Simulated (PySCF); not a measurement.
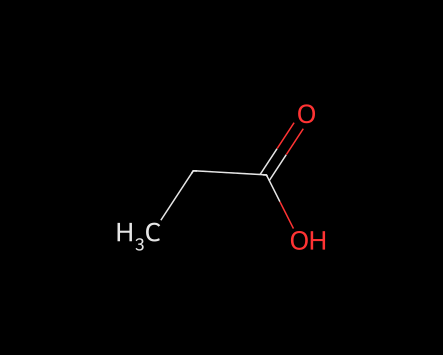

**Write the SMILES.**

CCC(=O)O

**What is the molecular formula?**

C3H6O2.

**An optimisation with GFN2-xTB gave a structure of which point group?**

Cs. Other conformers may differ.

The parts below concern this one geometry. Atoms keep their numbers from picture to picture. Computed geometry: GFN2-xTB optimisation. No frequency run is at hand to confirm it as a minimum.

**Shape**

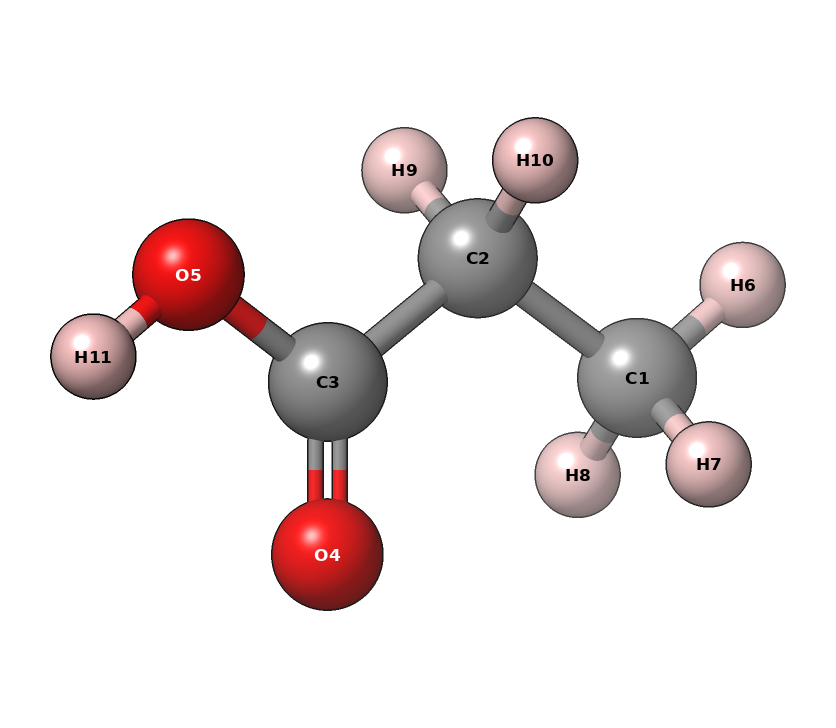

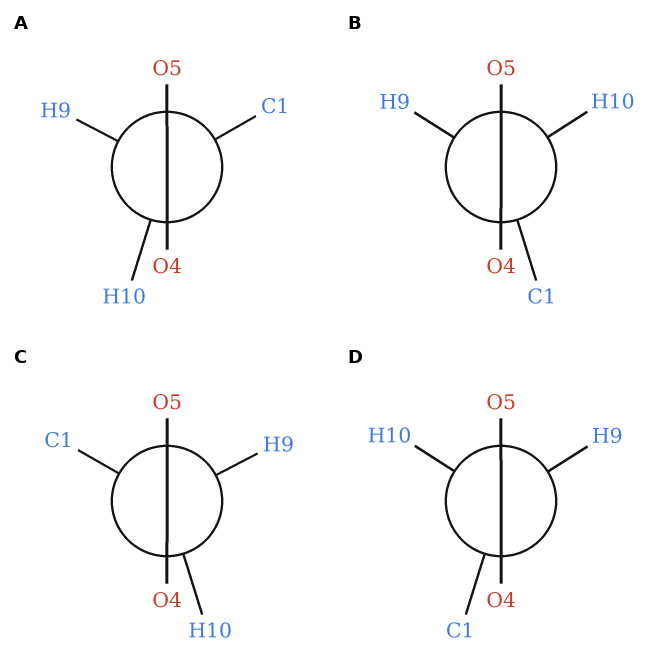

Distant atoms are faded towards the background colour. Bonds that would overlap in a projection are set slightly apart. No frequency run is at hand to confirm it as a minimum.

**Which Newman projection shows the view along C3–C2, with C3 in front?**

B. The torsion angle O5–C3–C2–C1 is 180°, antiperiplanar (anti).

**NMR shielding**

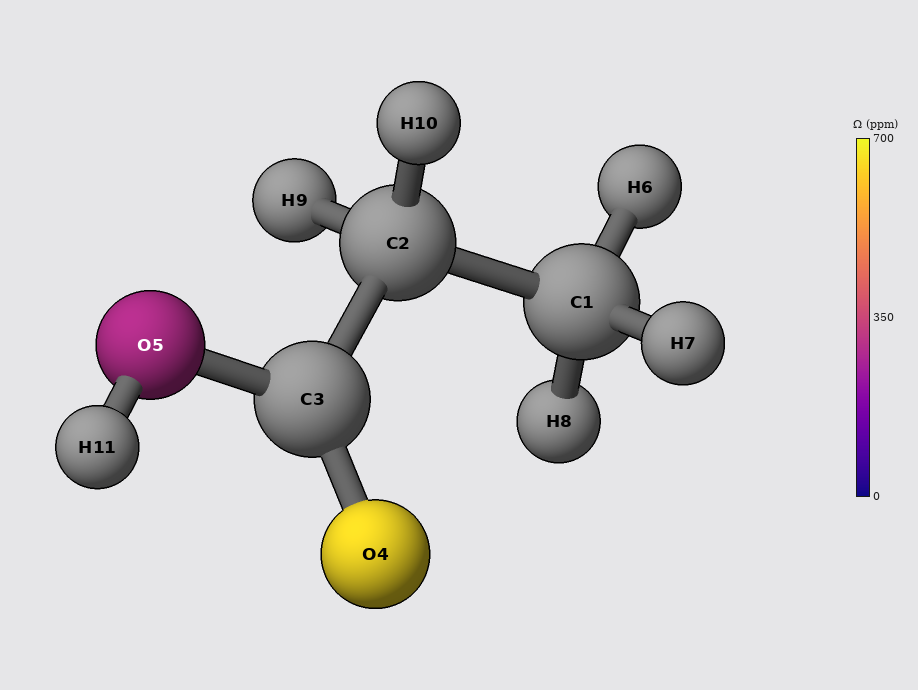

The O atoms are coloured by the span of their shielding tensor. No frequency run is at hand to confirm it as a minimum. Properties computed with GIAO PBE0/pcSseg-1 NMR shielding, non-relativistic, gas phase (PySCF 2.14.0). Principal shieldings σ11 ≤ σ22 ≤ σ33, span Ω = σ33 − σ11, skew κ = 3(σiso − σ22)/Ω.

**Which O atom has the most anisotropic shielding?**

O4, with a span of 655 ppm.

Give the shielding tensors of the O atoms.

```csv
atom,σ11,σ22,σ33,σiso,Ω,κ
O4,−369.6,−220.0,285.8,−101.3,655.3,0.54
O5,−28.0,145.8,262.7,126.8,290.7,−0.20
```

Shieldings and span in ppm.

**Bond orders**

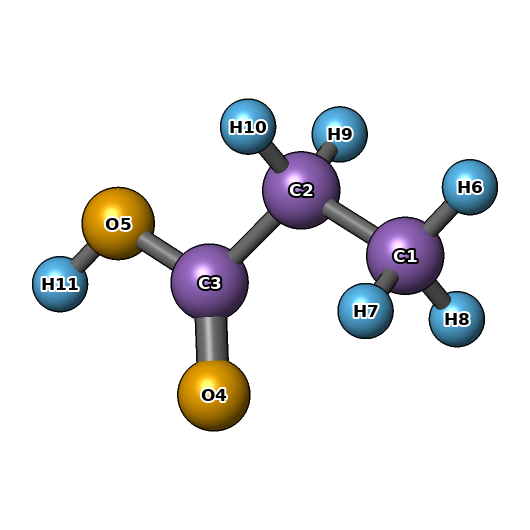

The thickness of each stick grows with its Mayer bond order. No frequency run is at hand to confirm it as a minimum. Method: PBE0/pcSseg-1 (PySCF 2.14.0).

**Which bond has the highest Mayer bond order?**

C3–O4, 1.98, at a length of 1.200 Å.

List the Mayer bond orders of C1–C2, C1–H6, C1–H7, C2–C3, C2–H9, C3–O4, C3–O5, O5–H11 (one bond of each equivalent set).

| bond | Mayer order | length (Å) |
| --- | --- | --- |
| C1–C2 | 1.06 | 1.522 |
| C1–H6 | 0.96 | 1.087 |
| C1–H7 | 0.96 | 1.087 |
| C2–C3 | 0.96 | 1.507 |
| C2–H9 | 0.93 | 1.092 |
| C3–O4 | 1.98 | 1.200 |
| C3–O5 | 1.13 | 1.343 |
| O5–H11 | 0.93 | 0.970 |

**Dipole moment**

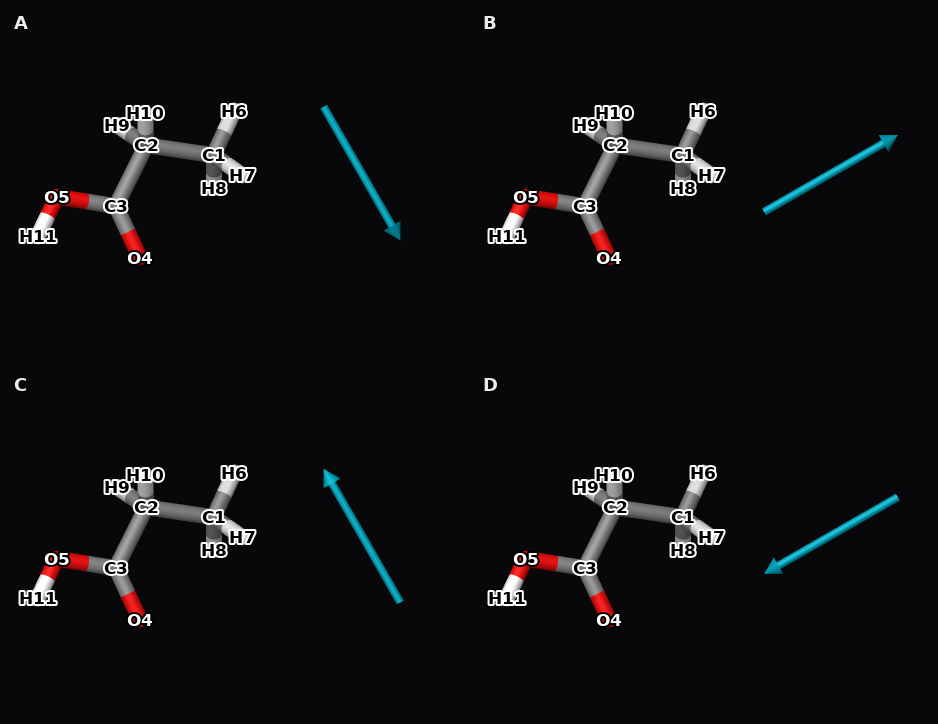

The same molecule four times, each with an arrow. No frequency run is at hand to confirm it as a minimum. Level of theory: PBE0/pcSseg-1, gas phase (PySCF 2.14.0).

**Which arrow points along the dipole moment, from the negative to the positive end?**

C. The dipole moment is 1.63 D; it points from the side of O4 to the side of H9, H10 (the outermost atoms at the two ends).

Time and hardware: the PBE0/pcSseg-1 NMR shielding run behind this (11 atoms in its input) needed 8.9 s of wall time on one thread (processor not recorded).
